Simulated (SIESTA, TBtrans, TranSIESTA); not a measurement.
# Transport through 4 layers of Rh in Fe(100), on the host's in-plane sites, part 4 of 4

How much does the conductance of 4 layers of Rh in Fe(100), on the host's in-plane sites change when one lead's moments are turned? The current runs along the third cell vector; the first and last atoms are layers of the leads.

SIESTA 5.4.2, TranSIESTA 5.4.2 and TBtrans 5.4.2; PBE, numerical atomic orbitals (SZP), PseudoDojo norm-conserving files converted to PSML; Green functions with half-infinite leads (the session's first sound run).

So far, conductance (G₀): step 4 (transmission at zero bias, case parallel) 0.653.

### 6. Self-consistent junction, 0 V, case antiparallel

This step: PBE, numerical atomic orbitals (SZP), PseudoDojo norm-conserving files converted to PSML; open system by non-equilibrium Green functions (TranSIESTA 5.4.2).

System of this step: 4 layers of Rh in Fe(100), on the host's in-plane sites, antiparallel. The cell holds 20 atoms: 16 Fe and 4 Rh. Its edges and angles: a = 2.830 Å, b = 2.830 Å, c = 29.655 Å, α = 90.0°, β = 90.0°, γ = 90.0°. Regions: left electrode layer, 6 atoms (6 Fe); scattering region, 8 atoms (4 Fe and 4 Rh); right electrode layer, 6 atoms (6 Fe). The structure's axis is c.

Changed here: antiparallel.

Input file DEV.fdf:

```
SystemLabel DEV
NumberOfAtoms 20
NumberOfSpecies 2
%block ChemicalSpeciesLabel
  1 26 Fe
  2 45 Rh
%endblock ChemicalSpeciesLabel
LatticeConstant 1.0 Ang
%block LatticeVectors
  2.830000 0.000000 0.000000
  0.000000 2.830000 0.000000
  0.000000 0.000000 29.654932
%endblock LatticeVectors
AtomicCoordinatesFormat Ang
%block AtomicCoordinatesAndAtomicSpecies
  0.000000 0.000000 0.707500 1
  1.415000 1.415000 2.122500 1
  0.000000 0.000000 3.537500 1
  1.415000 1.415000 4.952500 1
  0.000000 0.000000 6.367500 1
  1.415000 1.415000 7.782500 1
  0.000000 0.000000 9.197500 1
  1.415000 1.415000 10.612500 1
  0.000000 0.000000 12.196866 2
  1.415000 1.415000 13.950599 2
  0.000000 0.000000 15.704332 2
  1.415000 1.415000 17.458065 2
  0.000000 0.000000 19.042432 1
  1.415000 1.415000 20.457432 1
  0.000000 0.000000 21.872432 1
  1.415000 1.415000 23.287432 1
  0.000000 0.000000 24.702432 1
  1.415000 1.415000 26.117432 1
  0.000000 0.000000 27.532432 1
  1.415000 1.415000 28.947432 1
%endblock AtomicCoordinatesAndAtomicSpecies
%block DM.InitSpin
  1 2.50
  2 2.50
  3 2.50
  4 2.50
  5 2.50
  6 2.50
  7 2.50
  8 2.50
  13 -2.50
  14 -2.50
  15 -2.50
  16 -2.50
  17 -2.50
  18 -2.50
  19 -2.50
  20 -2.50
%endblock DM.InitSpin
XC.Functional GGA
XC.Authors PBE
PAO.BasisSize SZP
PAO.EnergyShift 0.01 Ry
PAO.SplitNorm 0.15
Mesh.Cutoff 300 Ry
ElectronicTemperature 300 K
Spin polarized
MaxSCFIterations 200
SCF.MustConverge true
SCF.DM.Tolerance 0.002
SCF.H.Tolerance 0.03 eV
TS.SCF.DM.Tolerance 0.0001
TS.SCF.H.Tolerance 2.205e-04 Ry
SCF.Mixer.Method Pulay
SCF.Mixer.Weight 0.05
SCF.Mixer.History 10
WriteMullikenPop 1
%block kgrid.MonkhorstPack
  10 0 0 0.0
  0 10 0 0.0
  0 0 2 0.0
%endblock kgrid.MonkhorstPack
%block TS.Elecs
  Left
  Right
%endblock TS.Elecs
%block TS.Elec.Left
  HS ELEC.TSHS
  DM-init bulk
  chemical-potential Left
  semi-inf-direction -A3
  electrode-position 1
  bulk true
  Eta 0.0001 eV
  Out-of-core true
  tbt.Out-of-core false
%endblock TS.Elec.Left
%block TS.Elec.Right
  HS ELECR.TSHS
  DM-init bulk
  chemical-potential Right
  semi-inf-direction +A3
  electrode-position end -1
  bulk true
  Eta 0.0001 eV
  Out-of-core true
  tbt.Out-of-core false
%endblock TS.Elec.Right
%block TS.ChemPots
  Left
  Right
%endblock TS.ChemPots
%block TS.ChemPot.Left
  mu V/2
  contour.eq
    begin
      C-Left
      T-Left
    end
%endblock TS.ChemPot.Left
%block TS.Contour.C-Left
  part circle
  from -110.0 eV + V/2 to -10 kT + V/2
  points 40
  method g-legendre
%endblock TS.Contour.C-Left
%block TS.Contour.T-Left
  part tail
  from prev to inf
  points 10
  method g-fermi
%endblock TS.Contour.T-Left
%block TS.ChemPot.Right
  mu -V/2
  contour.eq
    begin
      C-Right
      T-Right
    end
%endblock TS.ChemPot.Right
%block TS.Contour.C-Right
  part circle
  from -110.0 eV - V/2 to -10 kT - V/2
  points 40
  method g-legendre
%endblock TS.Contour.C-Right
%block TS.Contour.T-Right
  part tail
  from prev to inf
  points 10
  method g-fermi
%endblock TS.Contour.T-Right
TS.Elecs.Neglect.Principal true
TS.Contours.Eq.Pole 2.5 eV
%block TS.Contours.nEq
  neq
%endblock TS.Contours.nEq
%block TS.Contour.nEq.neq
  part line
  from -|V|/2 - 5 kT to |V|/2 + 5 kT
  delta 0.02 eV
  method mid-rule
%endblock TS.Contour.nEq.neq
Diag.ParallelOverK true
SaveElectrostaticPotential true
DM.UseSaveDM true
SolutionMethod transiesta
TS.Voltage 0 eV
TS.SCF.dQ.Converge false
TS.Contours.nEq.Eta 0.005 eV
```

The run is started by

```console
$ OMP_NUM_THREADS=1 mpirun -n 4 siesta DEV.fdf > antiparallel.scf0.out
```

What it wrote:

```text
[...]
initatomlists: Number of atoms, orbitals, and projectors:     20   260   360
siesta: k-grid: Number of k-points = 116
ts: Voltage                                         =    0.0000 Volts
Attempting to read DM, EDM from TSDE file... Failed...
Attempting to read DM from file... Failed...
InitMesh: MESH = 30 x 30 x 320 = 288000
[...]
iscf     Eharris(eV)        E_KS(eV)     FreeEng(eV)     dDmax    Ef(eV) dHmax(eV)
[...]
ts-scf:   37   -83924.040987   -83924.038855   -83924.038855  0.000390 -3.916602  0.002269
[...]
ts-scf:   39   -83924.037635   -83924.038331   -83924.038331  0.000150 -3.916602  0.003434
ts-q:   131.623    95.568     0.416    95.568     0.416  0.218E-01 -0.107E-04
ts-scf:   40   -83924.034206   -83924.036276   -83924.036276  0.000068 -3.916602  0.001764
[...]
SCF Convergence by DM+H criterion
max |DM_out - DM_in|         :     0.0000684742
max |H_out - H_in|      (eV) :     0.0017636295
     Q(TS) - Q(dev)          :     0.0218262934
SCF cycle converged after 40 iterations
Total charge                  [Q]  :    162.01091    162.01092    324.02183
Excess charge                [dQ]  :  2.18263E-02
siesta:         Total =  -67309.426659
siesta:         Fermi =      -3.916602
Job completed
```

Elapsed: 9.8 min, on 4 MPI ranks of Arm Neoverse V1, shared host; peak memory 0.96 GiB.

Numbers from this step:

```
orbitals                         : 260
excess charge of the open region : 0.0218 e
```

The open region is not held to a fixed charge; it ends 0.022 electron over neutrality, which is small.

### 7. T(E) at 0 V, case antiparallel

This step: PBE, numerical atomic orbitals (SZP), PseudoDojo norm-conserving files converted to PSML; open system by non-equilibrium Green functions (TBtrans 5.4.2).

Input file TBT.fdf:

```
TS.Voltage 0 eV
%block TBT.k
  18 0 0 0.0
  0 18 0 0.0
  0 0 1 0.0
%endblock TBT.k
%block TBT.Contour.line
  from -1.02 eV to 1.02 eV
  delta 0.04 eV
  method mid-rule
%endblock TBT.Contour.line
TBT.T.Bulk true
TBT.DOS.Gf true
TBT.T.Eig 0
TBT.Elecs.Eta 0.0001 eV
%include DEV.fdf
```

The run is started by

```console
$ OMP_NUM_THREADS=1 mpirun -n 4 tbtrans TBT.fdf > antiparallel.tbt0.out
```

What it wrote:

```text
[set-up: chosen lines alone; mixer, timer, moment and ruler lines and repeats of a warning are left out throughout]
                           *  WELCOME TO TBtrans  *
reinit: Reading from file TBT.fdf
reinit: System Label: DEV
tbt: Number of transport k-points = 164
tbt: Electronic temperature (reference)             =  300.0000 K
tbt: No applied bias
tbt:           >> Electrodes <<
tbt: >> Left
tbt:   Chemical shift                               =    0.000000 eV
tbt:   Electronic temperature                       =  300.000000 K
[...]
Left principal cell is perfect!
 Right principal cell is perfect!
Region (8): [A]-device
  [ 7 -- 14 ]
  [ 1 -- 6 ]
  [ 7 -- 10 ]
  [ 15 -- 20 ]
  [ 11 -- 14 ]
Region (3): [TRI] device region
tbt: [memory] sum of electrode and sparse: 6.332 MB
tbt: Estimated file size of DEV.TBT_UP.nc: 8.401 MB
[...]
Currents (ensure entire Fermi function window):
Left -> Right, V [V] / I [A]:  0.00000     V /  0.00000     A
Left -> Right, V [V] / P [W]:  0.00000     V /  0.00000     W
[...]
tbt: Estimated file size of DEV.TBT_DN.nc: 8.401 MB
[...]
Currents (ensure entire Fermi function window):
Left -> Right, V [V] / I [A]:  0.00000     V /  0.00000     A
Left -> Right, V [V] / P [W]:  0.00000     V /  0.00000     W
```

Run time: 3.4 min. Hardware: 4 MPI ranks; peak memory 0.26 GiB.

Numbers from this step:

- transmission of spin up: 0.2214
- transmission of spin down: 0.2214
- conductance: 0.2349 G₀
- conductance per area: 2.27e14 S/m²

Each spin. Transmission, up = down against energy, zero at the Fermi level:

```tsv
energy (eV)	transmission, up = down
-1.000	0.485
-0.800	0.649
-0.600	0.554
-0.560	0.644
-0.400	0.479
-0.200	0.317
0.000	0.221
0.120	0.282
0.200	0.248
0.400	0.169
0.600	0.158
0.800	0.298
1.000	0.444
```

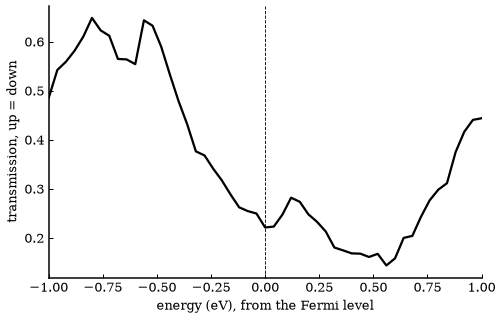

Transmission, up = down against energy.

The conductance is 0.235 G0, 0.36 times that of the case parallel. Per area that is a resistance of 0.00440 Ω µm².

### 8. Magnetoresistance

This step: magnetoresistance from the two alignments (SIESTA post-processed).

The two alignments give the magnetoresistance, (G parallel − G antiparallel) / G antiparallel.

This step gave:

| Property | Result |
| --- | --- |
| conductance, parallel | 0.6525 G₀ |
| conductance, antiparallel | 0.2349 G₀ |
| magnetoresistance | 177.8 % |

### 9. What came out

| Item | Value |
| --- | --- |
| conductance, parallel | 0.653 G₀ |
| conductance, antiparallel | 0.235 G₀ |
| magnetoresistance | 178 % |

Turning one lead's moments takes the conductance from 0.653 to 0.235 G0, a magnetoresistance of (0.6525 − 0.2349) / 0.2349 = 178 %. In the case parallel the junction passes 48 % of what the lead's channels allow. Its spin polarisation (up − down)/(up + down) at the Fermi level is 60 %, and it runs from 54 to 66 % within 0.08 eV. The geometry stands as built, unrelaxed; at zero bias the first case bears forces up to 0.99 eV/Å on atoms away from the electrode layers. In the case antiparallel T(E), summed over spins, doesn't run one way near the Fermi level; it lies from 0.44 to 0.51 within 0.08 eV. The transverse mesh and the energy step were not refined, so the conductance is not shown to be converged. TranSIESTA warns that the electrodes have fewer than the 20 k-points along the current that it recommends. The film keeps the host's in-plane lattice and layer stacking, a strained phase that need not be stable. On a (100) face fcc and bcc stackings are joined by the ratio c/a, 1 for bcc and 1.41 for fcc; the thickest film has 1.24. Moments are collinear throughout. Of the session's 8 records, 1 is not shown: repeated electrode runs and relaxations, cycles of the same form as earlier ones, some side tests of settings, or summaries that rest on unsound runs.

[Logs are printed without paths, hosts, clocks, repeated set-up lines and the standing remarks that a program may print on its own settings, such as how far it seeks lower states.]

[Hosts, paths, dates, database ids (printed as entryN), source tags and the programs' standing remarks are cut or masked in the printed files.]

[The hand estimate by Mott's formula is printed only where it lies within 25 % of the full integral.]
